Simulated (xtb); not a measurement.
**BNH4F2 (SMILES [NH3+][BH-](F)F): GFN2-xTB**

We compute a structure relaxation of BNH4F2. 

The results are computed with xtb 6.7.1 later snapshot.

6 further runs of the same task are left out: 6 set aside as unsound or not needed.

## Step 1: Starting point

BNH4F2 has 8 atoms, charge 0, and is taken as a singlet. As SMILES, `[NH3+][BH-](F)F`. All atoms were displaced at random from a relaxed shape. The run starts from this shape.

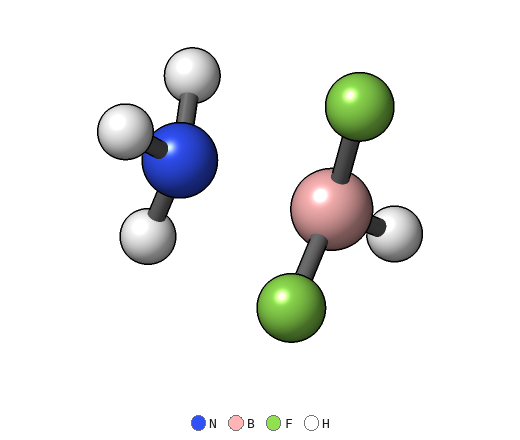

Viewed from a chosen angle; nitrogen blue, boron pink, fluorine green, hydrogen white.

## Step 2: A geometry optimisation at GFN2-xTB

Input file detailed.inp:

```
$chrg 0
$spin 0
$end
```

Input file struc.tmol:

```
$coord
      0.274860664827      1.617567768157      0.067538811694  n
     -0.544921425297     -1.739681870330      0.057353187882  b
      0.781137190875     -2.529946438388      2.154401165641  f
      0.789792136526     -2.624054799394     -2.070270558573  f
     -0.476721209459      2.532459774133     -1.598878376785  h
     -0.509035526190      2.380317923840      1.715606759503  h
      2.305976098097      1.595212308103     -0.156469323119  h
     -2.656652575044     -1.826722655631      0.157111830001  h
$end
```

Run with:

```bash
$ xtb struc.tmol -o tight --input detailed.inp --gfn 2 > run.log 2> xtb.err
```

Output:

```text
* xtb version 6.7.1
[...]
          :  # basis functions                  20          :
[...]
          :  # electrons                        26          :
[...]
          :  Hamiltonian                  GFN2-xTB          :
[...]
          :  net charge                          0          :
          :  unpaired electrons                  0          :
[...]
   *** convergence criteria satisfied after 11 iterations ***
[...]
   *** GEOMETRY OPTIMIZATION CONVERGED AFTER 9 ITERATIONS ***
[...]
   *** convergence criteria satisfied after 3 iterations ***
[...]
         ::                     SUMMARY                     ::
         :::::::::::::::::::::::::::::::::::::::::::::::::::::
         :: total energy             -15.763322239096 Eh    ::
         :: gradient norm              0.000127295357 Eh/a0 ::
         :: HOMO-LUMO gap              9.759276537284 eV    ::
         ::.................................................::
         :: SCC energy               -15.850405565457 Eh    ::
         :: -> isotropic ES            0.087941244529 Eh    ::
         :: -> anisotropic ES          0.001473879779 Eh    ::
         :: -> anisotropic XC         -0.003157868572 Eh    ::
         :: -> dispersion             -0.002507091684 Eh    ::
         :: repulsion energy           0.087083326361 Eh    ::
         :: add. restraining           0.000000000000 Eh    ::
         :: total charge               0.000000000000 e     ::
         :::::::::::::::::::::::::::::::::::::::::::::::::::::
[...]
        13        2.0000           -0.4126019             -11.2275 (HOMO)
        14                         -0.0539551              -1.4682 (LUMO)
[...]
     #   Z          covCN         q      C6AA      α(0)
     1   7          3.358    -0.270    26.968     7.713
     2   5          3.154     0.471    14.810     6.419
     3   9          0.722    -0.373    13.198     4.290
     4   9          0.722    -0.373    13.197     4.290
     5   1          0.860     0.217     1.021     1.583
     6   1          0.860     0.218     1.018     1.581
     7   1          0.860     0.233     0.952     1.528
     8   1          0.933    -0.123     6.458     3.973
[...]
molecular dipole:
                 x           y           z       tot (Debye)
 q only:       -0.182       2.269      -0.017
   full:       -0.059       2.641      -0.022       6.714
molecular quadrupole (traceless):
[...]
          | TOTAL ENERGY              -15.763322239096 Eh   |
          | GRADIENT NORM               0.000127295357 Eh/α |
          | HOMO-LUMO GAP               9.759276537284 eV   |
           -------------------------------------------------
[...]
```

Standard error:

```text
normal termination of xtb
```

It took 0.034 s on 1 thread of Arm Neoverse V2, shared host.

Steps, from the record of the run:

| step | energy from the first frame kept (eV) |
| --- | --- |
| 0 | 0.0000 |
| 1 | -0.3434 |
| 2 | -0.3982 |
| 3 | -0.4031 |
| 4 | -0.4055 |
| 5 | -0.4058 |
| 6 | -0.4059 |
| 7 | -0.4060 |
| 8 | -0.4060 |

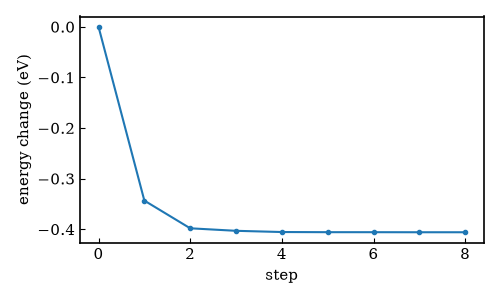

Energy along the run.

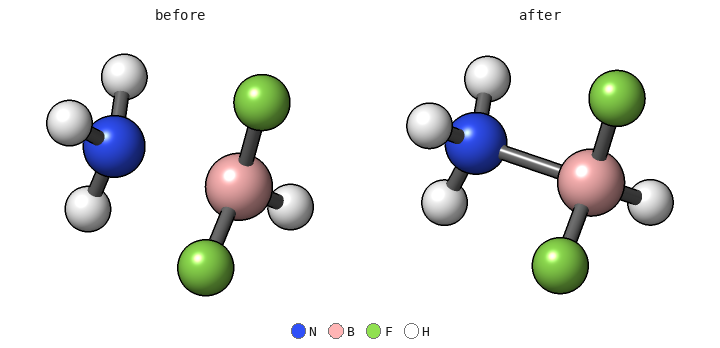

Before and after, at one scale.

After the run. Bond lengths: N1–B2 1.705 Å, B2–F3 1.366 Å, B2–F4 1.366 Å, N1–H5 1.014 Å, N1–H6 1.014 Å, N1–H7 1.017 Å, B2–H8 1.185 Å. Some angles: N1–B2–F3 102.0°, N1–B2–F4 102.0°, F3–B2–F4 111.8°, N1–B2–H8 108.5°, F3–B2–H8 115.3°, F4–B2–H8 115.4°, B2–N1–H5 110.2°, B2–N1–H6 109.9°, B2–N1–H7 104.7°, H5–N1–H6 111.5°.

## Step 3: What came out

At GFN2-xTB:

| quantity | value |
| --- | --- |
| total energy at the end | -15.76332 Eh |
| dipole moment | 6.71 D |
| HOMO energy | -11.23 eV |
| LUMO energy | -1.47 eV |
| HOMO–LUMO gap | 9.76 eV |
| dispersion energy | -6.58 kJ/mol |
| mean polarisability (D4 model) | 31.4 bohr³ |

**Reading.** At the final geometry: Bond lengths: N1–B2 1.705 Å, B2–F3 1.366 Å, B2–F4 1.366 Å, N1–H5 1.014 Å, N1–H6 1.014 Å, N1–H7 1.017 Å, B2–H8 1.185 Å. Some angles: N1–B2–F3 102.0°, N1–B2–F4 102.0°, F3–B2–F4 111.8°, N1–B2–H8 108.5°, F3–B2–H8 115.3°, F4–B2–H8 115.4°, B2–N1–H5 110.2°, B2–N1–H6 109.9°, B2–N1–H7 104.7°, H5–N1–H6 111.5°. The optimisation took 9 steps and changed the energy by -0.406 eV.
